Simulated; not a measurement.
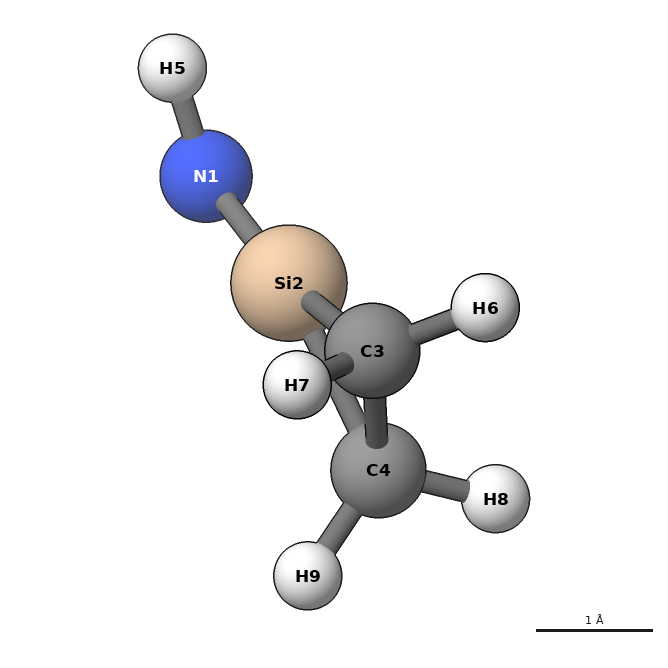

The view is orthographic, and the bar gives the scale. Computed geometry: PBE-D4/def2-SVP optimisation. No frequency run is at hand to confirm it as a minimum.

Write Cartesian coordinates in Å in the frame of the picture: x to the right, y up, z towards the viewer, origin at the mean of the atomic positions.

```xyz
9
C2H5NSi
N   -1.10   1.47  -1.68
Si  -0.39   0.55  -0.55
C    0.33  -0.04   1.05
C    0.39  -1.07  -0.18
H   -1.40   2.40  -1.35
H    1.31   0.33   1.41
H   -0.32  -0.33   1.90
H    1.40  -1.32  -0.55
H   -0.22  -1.99  -0.06
```

Run time: the calculation behind this (9 atoms in its input) took 13 s on 2 threads of Arm Neoverse V2. The host was shared with other jobs. The program was a development build.
